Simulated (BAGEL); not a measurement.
**RI-MP2/cc-pVDZ (density fitting with qzvpp-jkfit) run of CH6FNSi (SMILES NC(F)[SiH3])**

What is the energy change on altering one bond length of CH6FNSi at RI-MP2/cc-pVDZ (density fitting with qzvpp-jkfit)? 

Program for the calculation: BAGEL 1.2.2.

6 further runs of the same task are left out: 5 that didn't finish, 1 set aside as unsound or not needed.

### 1 The structure to begin with

CH6FNSi has 10 atoms, charge 0, and is taken as a singlet. SMILES: `NC(F)[SiH3]`. The shape is that of a PBE0-D4/def2-TZVP optimisation. This is one conformer, not always the lowest.

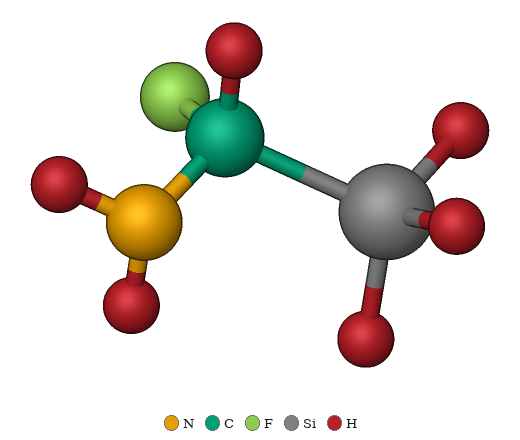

The structure, seen from a chosen angle (nitrogen amber, carbon teal, fluorine green, silicon grey, hydrogen red).

### 2 The energy at RI-MP2/cc-pVDZ (density fitting with qzvpp-jkfit)

File job.json:

```json
{ "bagel": [

{
  "title": "molecule",
  "basis": "cc-pvdz.json",
  "df_basis": "qzvpp-jkfit",
  "angstrom": true,
  "geometry": [
    { "atom": "N", "xyz": [      -0.709300,       1.106200,      -0.683700 ] },
    { "atom": "C", "xyz": [       0.455500,       0.478500,      -0.215300 ] },
    { "atom": "F", "xyz": [       1.309800,       0.039200,      -1.266300 ] },
    { "atom": "Si", "xyz": [       0.043500,      -1.040200,       0.858700 ] },
    { "atom": "H", "xyz": [      -1.314600,       0.492200,      -1.210300 ] },
    { "atom": "H", "xyz": [      -0.533600,       1.953500,      -1.206700 ] },
    { "atom": "H", "xyz": [       1.050900,       1.206200,       0.345400 ] },
    { "atom": "H", "xyz": [      -0.942300,      -1.872100,       0.117600 ] },
    { "atom": "H", "xyz": [      -0.551100,      -0.588800,       2.142400 ] },
    { "atom": "H", "xyz": [       1.274200,      -1.825900,       1.121100 ] }
  ]
},

{
  "title": "hf"
},

{
  "title": "mp2",
  "ncore": 8
}

]}
```

The basis set cc-pVDZ is read from a file made from the Basis Set Exchange's data (not shown).

Started as:

```sh
$ BAGEL_NUM_THREADS=1 BAGEL job.json > job.out
```

Output:

```text
* using 1 threads per process

  ===============================================================
  ===============================================================

  *** Geometry ***

  { "atom" : "N", "xyz" : [     -1.340383,      2.090415,     -1.292006 ] },
  { "atom" : "C", "xyz" : [      0.860770,      0.904234,     -0.406858 ] },
  { "atom" : "F", "xyz" : [      2.475163,      0.074077,     -2.392960 ] },
  { "atom" : "Si", "xyz" : [      0.082203,     -1.965693,      1.622708 ] },
  { "atom" : "H", "xyz" : [     -2.484234,      0.930123,     -2.287136 ] },
  { "atom" : "H", "xyz" : [     -1.008358,      3.691580,     -2.280333 ] },
  { "atom" : "H", "xyz" : [      1.985913,      2.279388,      0.652711 ] },
  { "atom" : "H", "xyz" : [     -1.780689,     -3.537756,      0.222232 ] },
  { "atom" : "H", "xyz" : [     -1.041428,     -1.112671,      4.048549 ] },
  { "atom" : "H", "xyz" : [      2.407889,     -3.450451,      2.118572 ] },

  Number of auxiliary basis functions:      465

  Since a DF basis is specified, we compute 2- and 3-index integrals:
    o Being stored without compression. Storage requirement is 0.030 GB

  Number of basis functions:       90
  Number of electrons      :       42

    * METHOD: MOLECULE                             0.23

  *** RHF ***

  === Nuclear Repulsion ===
   174.1751272621

      * DIIS with orbital gradients will be used.

  === RHF iteration (cc-pvdz.json) ===
      0       -483.97764563          0.01389365           0.05
      1       -484.12994961          0.00750121           0.05
      2       -484.17134023          0.00140116           0.05
      3       -484.17332106          0.00043735           0.05
      4       -484.17344699          0.00009918           0.05
      5       -484.17345988          0.00003454           0.05
      6       -484.17346138          0.00001100           0.05
      7       -484.17346155          0.00000252           0.04
      8       -484.17346156          0.00000086           0.04
      9       -484.17346156          0.00000031           0.05
     10       -484.17346156          0.00000012           0.05
     11       -484.17346156          0.00000005           0.05
     12       -484.17346156          0.00000002           0.05
     13       -484.17346156          0.00000001           0.05
    * SCF iteration converged.

    * Permanent dipole moment:
           (    0.403733,    -0.328660,    -0.124160) a.u.

    * METHOD: HF                                   0.77

  *** RHF ***

  === Nuclear Repulsion ===
   174.1751272621

      * DIIS with orbital gradients will be used.

  === RHF iteration (cc-pvdz.json) ===
      0       -484.17346156          0.00000000           0.04
    * SCF iteration converged.

    * Permanent dipole moment:
           (    0.403734,    -0.328661,    -0.124160) a.u.

  === DF-MP2 calculation ===

    * freezing 8 orbitals
    * 3-index integral transformation done
    * assembly done

      MP2 correlation energy:   -0.6001506074      0.03

      MP2 total energy:       -484.7736121649

    * METHOD: MP2                                  0.14

  ===============================================================
```

Run time: 1.3 s. Hardware: 1 thread of Intel Xeon 6975P-C (Granite Rapids), shared host; peak memory 0.12 GiB.

### 3 The distorted shape

File input.json:

```json
{ "bagel": [

{
  "title": "molecule",
  "basis": "cc-pvdz.json",
  "df_basis": "qzvpp-jkfit",
  "angstrom": true,
  "geometry": [
    { "atom": "N", "xyz": [      -1.641118,       1.608348,      -1.058411 ] },
    { "atom": "C", "xyz": [       0.455500,       0.478500,      -0.215300 ] },
    { "atom": "F", "xyz": [       1.309800,       0.039200,      -1.266300 ] },
    { "atom": "Si", "xyz": [       0.043500,      -1.040200,       0.858700 ] },
    { "atom": "H", "xyz": [      -2.246418,       0.994348,      -1.585011 ] },
    { "atom": "H", "xyz": [      -1.465418,       2.455648,      -1.581411 ] },
    { "atom": "H", "xyz": [       1.050900,       1.206200,       0.345400 ] },
    { "atom": "H", "xyz": [      -0.942300,      -1.872100,       0.117600 ] },
    { "atom": "H", "xyz": [      -0.551100,      -0.588800,       2.142400 ] },
    { "atom": "H", "xyz": [       1.274200,      -1.825900,       1.121100 ] }
  ]
},

{
  "title": "hf"
},

{
  "title": "mp2",
  "ncore": 8
}

]}
```

The basis set cc-pVDZ is read from a file made from the Basis Set Exchange's data (not shown).

Started as:

```sh
$ BAGEL_NUM_THREADS=1 BAGEL input.json > input.out
```

Output:

```text
* using 1 threads per process

  ===============================================================
  ===============================================================

  *** Geometry ***

  { "atom" : "N", "xyz" : [     -3.101264,      3.039337,     -2.000107 ] },
  { "atom" : "C", "xyz" : [      0.860770,      0.904234,     -0.406858 ] },
  { "atom" : "F", "xyz" : [      2.475163,      0.074077,     -2.392960 ] },
  { "atom" : "Si", "xyz" : [      0.082203,     -1.965693,      1.622708 ] },
  { "atom" : "H", "xyz" : [     -4.245115,      1.879045,     -2.995237 ] },
  { "atom" : "H", "xyz" : [     -2.769239,      4.640502,     -2.988434 ] },
  { "atom" : "H", "xyz" : [      1.985913,      2.279388,      0.652711 ] },
  { "atom" : "H", "xyz" : [     -1.780689,     -3.537756,      0.222232 ] },
  { "atom" : "H", "xyz" : [     -1.041428,     -1.112671,      4.048549 ] },
  { "atom" : "H", "xyz" : [      2.407889,     -3.450451,      2.118572 ] },

  Number of auxiliary basis functions:      465

  Since a DF basis is specified, we compute 2- and 3-index integrals:
    o Being stored without compression. Storage requirement is 0.030 GB

  Number of basis functions:       90
  Number of electrons      :       42

    * METHOD: MOLECULE                             0.25

  *** RHF ***

  === Nuclear Repulsion ===
   153.6160295556

      * DIIS with orbital gradients will be used.

  === RHF iteration (cc-pvdz.json) ===
      0       -483.59136207          0.02015730           0.05
      1       -483.59079527          0.02398602           0.05
      2       -483.96208162          0.00256352           0.05
      3       -483.96907135          0.00125652           0.05
      4       -483.97081865          0.00039618           0.05
      5       -483.97103947          0.00022296           0.05
      6       -483.97109941          0.00009355           0.05
      7       -483.97111819          0.00001999           0.05
      8       -483.97111912          0.00000750           0.05
      9       -483.97111925          0.00000447           0.04
     10       -483.97111931          0.00000264           0.04
     11       -483.97111933          0.00000118           0.05
     12       -483.97111934          0.00000046           0.05
     13       -483.97111934          0.00000021           0.05
     14       -483.97111934          0.00000009           0.05
     15       -483.97111934          0.00000002           0.05
     16       -483.97111934          0.00000001           0.05
     17       -483.97111934          0.00000001           0.05
    * SCF iteration converged.

    * Permanent dipole moment:
           (   -0.107334,     0.095730,    -0.343229) a.u.

    * METHOD: HF                                   0.99

  *** RHF ***

  === Nuclear Repulsion ===
   153.6160295556

      * DIIS with orbital gradients will be used.

  === RHF iteration (cc-pvdz.json) ===
      0       -483.97111934          0.00000000           0.05
    * SCF iteration converged.

    * Permanent dipole moment:
           (   -0.107333,     0.095730,    -0.343229) a.u.

  === DF-MP2 calculation ===

    * freezing 8 orbitals
    * 3-index integral transformation done
    * assembly done

      MP2 correlation energy:   -0.6363554332      0.03

      MP2 total energy:       -484.6074747763

    * METHOD: MP2                                  0.14

  ===============================================================
```

Wall time 1.6 s (1 thread of Intel Xeon 6975P-C (Granite Rapids), shared host); peak memory 0.12 GiB.

### 4 Summary of results

Level: RI-MP2/cc-pVDZ (density fitting with qzvpp-jkfit), 8 core orbitals frozen.

```
                                                         quantity          value
                                        first shape: total energy  -484.77361 Eh
         first shape: correlation energy (8 core orbitals frozen)     -600.2 mEh
                                    distorted shape: total energy  -484.60747 Eh
     distorted shape: correlation energy (8 core orbitals frozen)     -636.4 mEh
energy change with the N1–C2 bond stretched from 1.404 to 2.526 Å       4.521 eV
```

In words: One bond (distorted shape) is far stretched, which a spin-restricted single reference describes badly; perturbation theory on it can break down and give far too much correlation. With the N1–C2 bond stretched from 1.404 to 2.526 Å the energy rises by 4.52 eV (436 kJ/mol). The first shape isn't relaxed at this level, so the change isn't measured from a minimum. A restricted reference can't describe the breaking bond well at this length.
